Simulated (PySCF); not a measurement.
# C₄H₁₃PSi₂ (SMILES [SiH3]P[SiH2]C1CCC1): what the fields show

```xyz
20

Si    3.0391   -0.0305   -0.6053
P     2.3828   -1.5991    0.8852
Si    0.2886   -1.9544    0.0845
C    -0.8167   -0.5097    0.5603
C    -0.6273    0.8617   -0.1407
C    -2.1590    1.0154   -0.1783
C    -2.2868   -0.4998    0.0632
H     2.4812   -0.2224   -1.9811
H     2.6053    1.3047   -0.0973
H     4.5310   -0.0569   -0.6805
H     2.9706   -2.6848    0.1627
H     0.2747   -2.1136   -1.4066
H    -0.2037   -3.2277    0.6987
H    -0.7880   -0.3794    1.6553
H    -0.0434    1.6244    0.3954
H    -0.2045    0.7550   -1.1532
H    -2.5275    1.5956    0.6816
H    -2.6092    1.4274   -1.0942
H    -3.0579   -0.8518    0.7647
H    -2.4069   -1.0518   -0.8835
```

Geometry: PBE0-D3(BJ)/def2-SVP.

Method: PBE0/pcSseg-1, SCF density, gas phase, non-relativistic in PySCF 2.14.0.

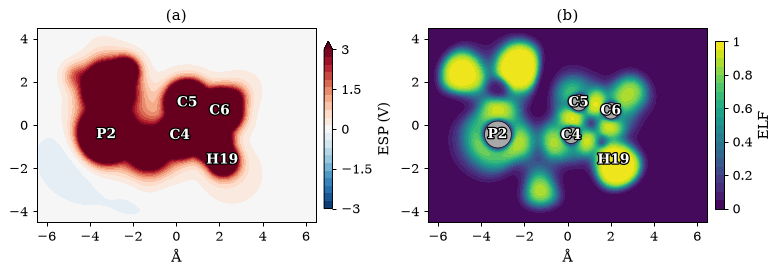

Figure 1. (a) electrostatic potential; (b) ELF on the plane of atoms C4, C5 and C6. Grey discs cover the atomic cores in the ELF map.

### What does the map show?

The plane passes through P, C and H nuclei.
C–C (1.55 Å): the ELF peaks at about 0.95 between the atoms (a shared electron pair).
The potential has no marked negative region in this plane.

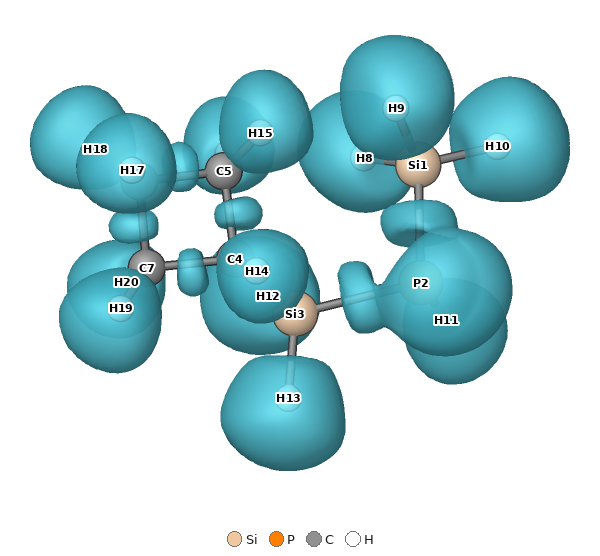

Figure 2. Isosurface of the ELF at 0.8 (cyan), seen at a tilt. Only the valence region is drawn (cores and ρ < 0.01 e/Å³ removed).

### Describe the localisation domains.

The surface consists of four regions between bonded C–C atoms (shared pairs), one region between bonded C–Si atoms (shared pairs), 13 regions around hydrogen nuclei and one region on P in which the atom's valence shell and bonds are merged. Along the contacts the grid gives the following. C–C (1.54 Å): the ELF peaks at about 0.95 between the atoms (a shared electron pair). C–Si (1.88 Å): the ELF peaks at about 0.95 between the atoms (localised, covalent bonding).

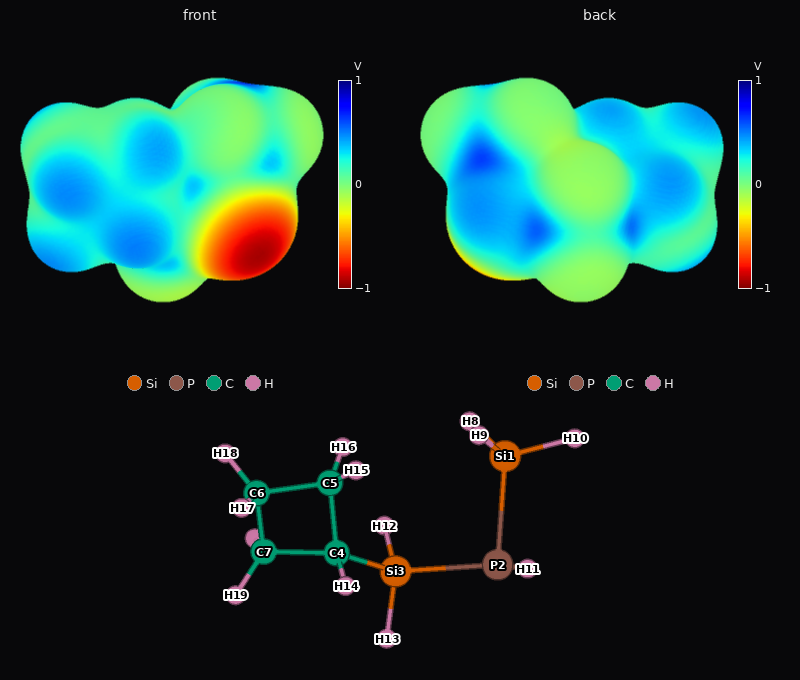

Figure 3. The molecular electrostatic potential painted on the density surface at 0.001 e/bohr³, seen from the front and from behind; red is negative and blue positive. The bare structure is drawn below in the same view.

### Where is the surface potential most negative and most positive?

The most negative region (about −0.9 V) lies over P2, the most positive (about +0.6 V) over Si1 and Si3.

Timing: the PBE0/pcSseg-1 NMR shielding run behind this (20 atoms in its input) needed 2.3 min of wall time on one thread of Intel Xeon at 2.5 GHz, with a peak memory of 0.97 GiB. The host was shared, so the time is rough.
